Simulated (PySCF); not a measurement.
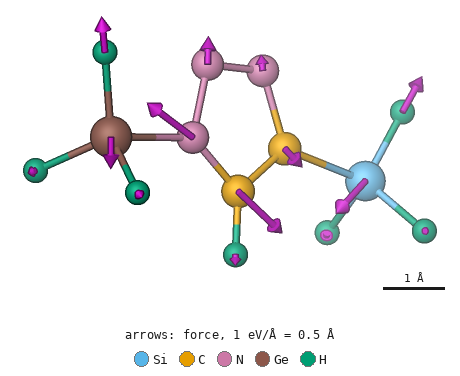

Starting geometry of C₂H₇GeN₃Si with the computed forces as purple arrows. A ball-and-stick model, seen from a free direction.

The start comes from GFN2-xTB. Its atoms were then displaced at random by about 0.01 Å.

Level of theory: PBE0-D3(BJ)/def2-SVP geometry optimisation, gas phase (PySCF). 

### Is this structure relaxed? If not, where do the atoms go?

It isn't relaxed: the largest force vector, on a C atom, is 2.41 eV/Å. The final displacements have little in common with the starting forces (cosine between the two patterns −0.04). The largest move after the best rigid fit is that of an H atom, 0.84 Å. By element the largest moves are H 0.84 Å, N 0.77 Å, C 0.29 Å, Si 0.07 Å, Ge 0.05 Å. Some distances before and after: H–Si 1.417 → 1.492 Å, Ge–H 1.462 → 1.530 Å, C–N 1.305 → 1.355 Å, C–Si 1.895 → 1.867 Å. Bond angles that change, for instance: Ge–N–N 112.5° → 117.8°, C–N–Ge 136.4° → 132.3°, N–Ge–H 103.4° → 107.2°. Among other motions, torsion angles change about C–Si by about 50°, Ge–N by about 50°. The energy falls by 0.279 eV in 15 geometry steps. Cost: 4.4 min on 1 thread of Arm Neoverse V1, on a shared host.
